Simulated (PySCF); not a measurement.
Core-level calculation of Si$_{3}$H$_{8}$S$_{2}$

System: Si$_{3}$H$_{8}$S$_{2}$.
Method: delta-SCF UKS SCAN, pcX-1 on the ionised atom, pcseg-1 elsewhere, spin-free X2C (PySCF 2.14.0).

Figures and captions count atoms from 1; the log counts them from 0 in places.

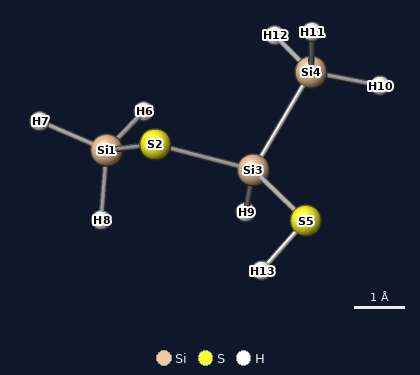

*The structure (ball-and-stick view, seen at a tilt; atoms are numbered from 1 in the order of the input).*

Bond lengths as drawn: H–S 1.35 Å, H–Si 1.49 to 1.50 Å, Si–Si 2.34 Å and S–Si 2.14 to 2.16 Å.

**Summary**

| quantity | value |
| --- | --- |
| outcome | converged |
| hardware | 1 CPU thread, shared host |
| wall time | 59 s |
| peak memory | 0.54 GiB |

**The input**
```
{"job": {"kind": "xps", "basis": "pcX-1"}, "charge": 0, "multiplicity": 1}
Si     2.446707     0.310659    -0.270225
S      0.793014    -0.186955    -1.554061
Si    -0.609670    -0.728255    -0.000021
Si    -1.900413     1.152758     0.511249
S     -1.951440    -2.236006    -0.713529
H      2.010944     1.247456     0.809298
H      3.461615     0.972380    -1.137074
H      3.028024    -0.911028     0.360175
H      0.190335    -1.210241     1.171209
H     -2.919082     0.853496     1.563696
H     -2.584347     1.607639    -0.735659
H     -0.984482     2.228050     0.999281
H     -0.979163    -3.130901    -1.001128
```

The first line tells a small driver script what to run in PySCF; the rest is the geometry in Å.

Launch command:
```bash
OMP_NUM_THREADS=1 python <driver script> task.json out
```

**What the program printed**
```
ground state, core basis on atom 0 (Si), 152 functions
  cycle   1  E = -1673.36099327  |g| = 3.37e-01
  cycle   2  E = -1673.31440322  |g| = 5.00e-01
  cycle   3  E = -1673.39753633  |g| = 5.26e-02
  cycle   4  E = -1673.39851929  |g| = 2.33e-02
  cycle   5  E = -1673.39870050  |g| = 6.98e-03
  cycle   6  E = -1673.39872201  |g| = 1.87e-03
  cycle   7  E = -1673.39872300  |g| = 5.24e-04
  cycle   8  E = -1673.39872212  |g| = 1.81e-04
  E(ground) = -1673.47900954 Eh
hole in Si 1s of atom 0
  cycle   1  E = -1604.44069457  |g| = 4.35e+00
  cycle   2  E = -1602.64904499  |g| = 2.55e+00
[... 114 cycles left out ...]
  cycle   1  E = -1666.75756662  |g| = 1.51e+00
  cycle   2  E = -1665.18577624  |g| = 1.64e+00
  cycle   3  E = -1666.72910152  |g| = 7.61e-01
  cycle   4  E = -1667.18539175  |g| = 1.36e-01
  cycle   5  E = -1667.19512423  |g| = 1.03e-01
  cycle   6  E = -1667.20257581  |g| = 2.98e-02
  cycle   7  E = -1667.20317652  |g| = 7.82e-03
  cycle   8  E = -1667.20321399  |g| = 2.00e-03
  cycle   9  E = -1667.20321808  |g| = 6.81e-04
  cycle  10  E = -1667.20321736  |g| = 3.05e-04
  E(ion) = -1667.31792948 Eh   <S^2> = 0.7530   hole on atom = 1.001   binding energy = 169.727 eV
  2p3/2 = 169.493 eV   2p1/2 = 170.735 eV
```

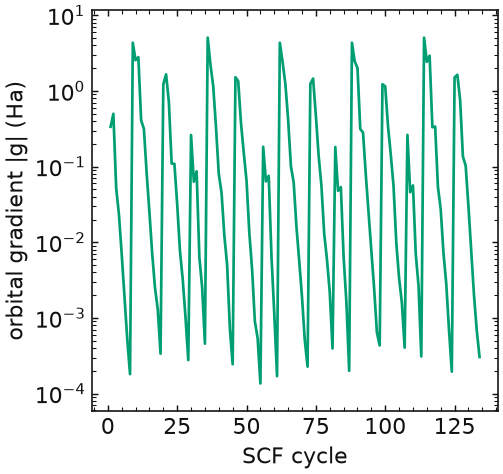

*Convergence of the self-consistent field: orbital gradient |g| against the SCF cycle.*

All cycles printed in the log are drawn one after another.

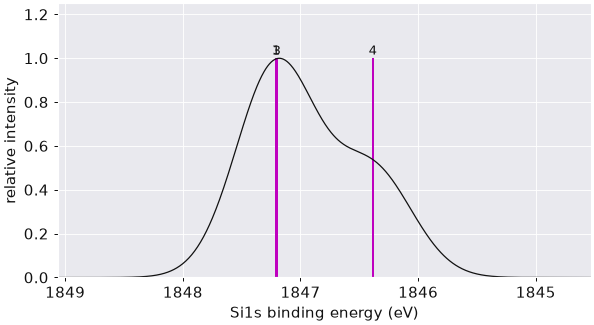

*Si1s binding energies by ΔSCF of the atoms computed, labelled by atom number, with a Gaussian envelope of 0.8 eV full width.*

They run from 1846.39 eV (atom 4) to 1847.21 eV (atom 1).

Hardware: one thread of Arm Neoverse V2. The machine was shared with other jobs.
